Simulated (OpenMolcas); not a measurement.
**C3H7Cl (1-chloropropane): B98/def2-SVP**

Aim: the vertical singlet–triplet gap of C3H7Cl (1-chloropropane) at B98/def2-SVP, from 2 runs. 

Program for the calculation: OpenMolcas 26.06.

## (1) Starting point

C3H7Cl has 11 atoms, charge 0, and is taken as a singlet. SMILES: `CCCCl`. The coordinates come from a PBE0-D4/def2-TZVP relaxation. This is one conformer, not always the lowest.

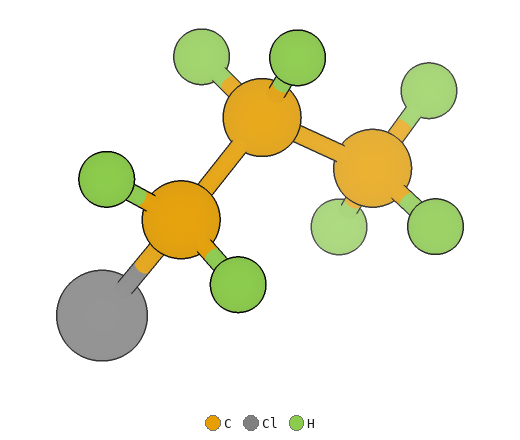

Viewed from a chosen angle; carbon amber, chlorine grey, hydrogen green.

## (2) Energy and forces at B98/def2-SVP

File geom.xyz:

```xyz
11

C     -0.811400     1.004000     0.042600
C     -0.136300    -0.246800     0.573600
C      0.973200    -0.768100    -0.310500
Cl     0.367700    -1.319700    -1.901800
H     -1.275800     0.816000    -0.927000
H     -1.588000     1.349300     0.727700
H     -0.090500     1.816700    -0.083200
H     -0.872100    -1.041800     0.726600
H      0.310900    -0.042500     1.554000
H      1.471500    -1.627200     0.136700
H      1.716000     0.003200    -0.518100
```

File job.inp:

```
&gateway
  baslib = $CurrDir
  coord = geom.xyz
  basis = def2-SVP
  group = NoSym

&seward

&scf
  ksdft = HYB_GGA_XC_SB98_2C
  prorbitals = 0

&alaska
```

The basis set def2-SVP is read from a file made from the Basis Set Exchange's data (not shown).

Launch:

```console
$ export MOLCAS_MEM=1860
$ pymolcas job.inp > job.log
```

The program printed:

```text
--- Start Module: gateway ---
[...]
--- Stop Module: gateway /rc=_RC_ALL_IS_WELL_ ---
[...]
      Basis functions           95
[...]
--- Start Module: scf ---
[...]
       Convergence after  11 Iterations
[...]
::    Total KS-DFT energy                            -578.4176111557
[...]
      Total spin, S                                     0.0000000000
[...]
      Total electronic charge=   42.000000
      Total            charge=   -0.000000
[...]
      Dipole Moment (debye):
      Origin of the operator (angstrom)=    0.1645   -0.5767   -0.7845
                   X=  4.6638E-01               Y=  6.2251E-01               Z=  1.7326E+00           Total=  1.8992E+00
      Quadrupole Moment (debye*angstrom):
[...]
--- Stop Module: scf /rc=_RC_ALL_IS_WELL_ ---
[...]
--- Start Module: alaska ---
[...]
 *              Molecular gradients               *
 **************************************************
  Irreducible representation: a
 ------------------------------------------------------------------------------------------
                              X                       Y                       Z
 ------------------------------------------------------------------------------------------
  C1                9.40487746891705E-04   -4.34636863103854E-04   -9.11231809963109E-04
  C2               -5.24182859016342E-04   -1.35159309537231E-03   -5.51477323180727E-04
  C3               -7.55342197462205E-04    5.23349247213735E-05   -2.60226653261375E-03
  CL4               3.70011713079754E-03    4.10100669108804E-03    1.13801483315150E-02
  H5                2.75102398172544E-03    1.09655867240056E-03    5.97281209825251E-03
  H6                4.92942016118025E-03   -2.49972183091374E-03   -4.03666808942615E-03
  H7               -4.06693022677285E-03   -5.20439800938721E-03    8.00033716737036E-04
  H8                4.32474577617281E-03    4.87869406185126E-03   -1.20155825106205E-03
[...]
--- Stop Module: alaska /rc=_RC_ALL_IS_WELL_ ---
[...]
```

Run time: 19 s. Hardware: 1 thread of Arm Neoverse V1, shared host; peak memory 0.52 GiB.

## (3) The triplet at the same level

geom.xyz is that of step 2.

File job.input:

```
&GATEWAY
  BasLib=$CurrDir
  Coord=geom.xyz
  Basis=def2-SVP
  Group=NoSym

&SEWARD

&SCF
  UHF
  Spin=3
  KSDFT=HYB_GGA_XC_SB98_2C
  PrOrbitals=0

&ALASKA
```

The basis set def2-SVP is read from a file made from the Basis Set Exchange's data (not shown).

Launch:

```console
$ export MOLCAS_MEM=1860
$ pymolcas job.input > job.log
```

The program printed:

```text
--- Start Module: gateway ---
[...]
--- Stop Module: gateway /rc=_RC_ALL_IS_WELL_ ---
[...]
      Basis functions           95
[...]
--- Start Module: scf ---
[...]
       Convergence after  25 Iterations
[...]
::    Total KS-DFT energy                            -578.1513068051
[...]
      Total spin, S                                     1.0013162670
[...]
      Total electronic charge=   42.000000
      Total            charge=   -0.000000
[...]
      Dipole Moment (debye):
      Origin of the operator (angstrom)=    0.1645   -0.5767   -0.7845
                   X=  4.6106E-02               Y=  1.4568E-03               Z=  9.5880E-04           Total=  4.6139E-02
      Quadrupole Moment (debye*angstrom):
[...]
--- Stop Module: scf /rc=_RC_ALL_IS_WELL_ ---
[...]
--- Start Module: alaska ---
[...]
 *              Molecular gradients               *
 **************************************************
  Irreducible representation: a
 ------------------------------------------------------------------------------------------
                              X                       Y                       Z
 ------------------------------------------------------------------------------------------
  C1                6.26616963856463E-04   -1.18925419183835E-03   -1.58817282114776E-03
  C2               -1.51365994217638E-02   -6.68017978884716E-04   -6.37095610728355E-03
  C3               -2.90737201516782E-02   -5.93658129295016E-02   -1.51990909742414E-01
  CL4               5.94885952274170E-02    5.94602726527231E-02    1.64532120904708E-01
  H5                3.58505838210776E-03    8.75047858852770E-04    7.41474978691725E-03
  H6                5.46100447610165E-03   -2.84640578028394E-03   -3.39664313958110E-03
  H7               -4.47898952568027E-03   -5.28844570257592E-03    7.17385489418854E-04
  H8                8.13110423884611E-03    6.99994309120289E-03   -3.99798886257852E-04
[...]
--- Stop Module: alaska /rc=_RC_ALL_IS_WELL_ ---
[...]
```

Wall time 41 s (1 thread of Arm Neoverse V1, shared host); peak memory 0.52 GiB.

## (4) Summary of results

Level: B98/def2-SVP.

```
                                        quantity          value
                           singlet: total energy  -578.41761 Eh
                          singlet: dipole moment         1.90 D
                            singlet: HOMO energy       -7.84 eV
                            singlet: LUMO energy        1.41 eV
                          singlet: HOMO–LUMO gap        9.25 eV
               singlet: largest force on an atom     0.650 eV/Å
                           triplet: total energy  -578.15131 Eh
                          triplet: dipole moment         0.05 D
     triplet: HOMO energy (highest over α and β)       -0.97 eV
                                   triplet: ⟨S²⟩          2.004
               triplet: largest force on an atom     9.502 eV/Å
vertical energy of the triplet above the singlet       7.247 eV
```

What this shows: At this shape the triplet lies 7.25 eV (699 kJ/mol) above the singlet. The largest force (singlet) is 0.65 eV/Å: the shape isn't a stationary point for this species at this level.
